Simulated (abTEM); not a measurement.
# Intensity of 100 against tilt in RbCaH₃

RbCaH₃ in the cubic space group Pm3̄m, a = 4.536 Å. A beam of 200 keV electrons is tilted in steps through the Bragg condition of 100 (1.0 on the axis, a tilt of 2.77 mrad), in a multislice simulation (abTEM) with the atoms at rest. It is also turned 55 mrad off the zone axis [001], so that at the Bragg condition 64 % or more of the intensity stays in the row of reflections through the direct beam and 100.

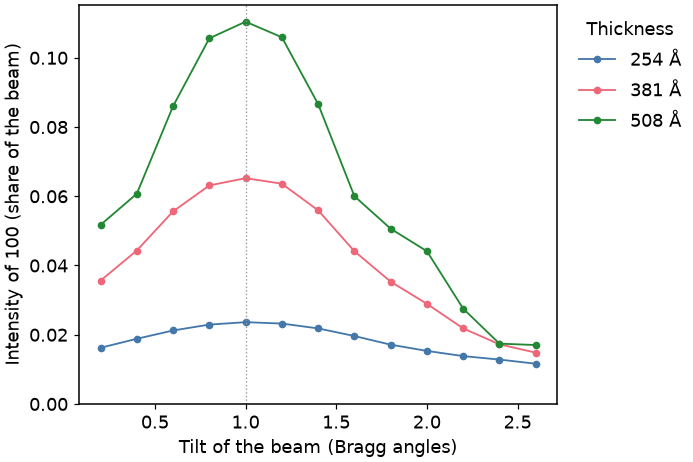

Behind 254 Å the curve is a single broad hump of 2.4 %. Behind 508 Å the highest value shown is 11 %, at the Bragg condition. The potential includes the change by bonding. With free atoms alone the curve for 508 Å would differ by up to 69 % of its highest value; such differences let electron diffraction measure bonding. The run says nothing on whether this crystal structure is the stable one.

Measured cost: 22 s on 1 thread of Arm Neoverse V1, shared host (abTEM, rocking curves, RbCaH3).
